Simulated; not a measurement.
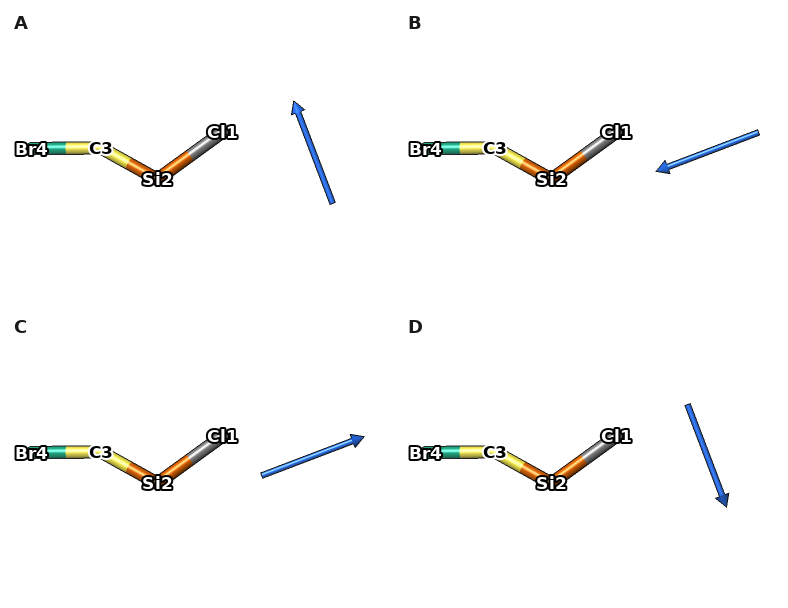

The same molecule four times, each with an arrow. The computed structure is the end point of a PBE0-D4/def2-TZVP optimisation. No frequency run is at hand to confirm it as a minimum. Method: RKS PBE0-D4/def2-TZVP.

Which arrow points along the dipole moment, from the negative to the positive end?

Answer. B. The dipole moment is 1.28 D; it points from the side of Cl1 to the side of Br4 (the outermost atoms at the two ends).

Cost: the PBE0-D4/def2-TZVP relaxation behind this (4 atoms in its input) took 52 s of wall time on 2 threads of Arm Neoverse V1. The host was shared, and the program was a development build.
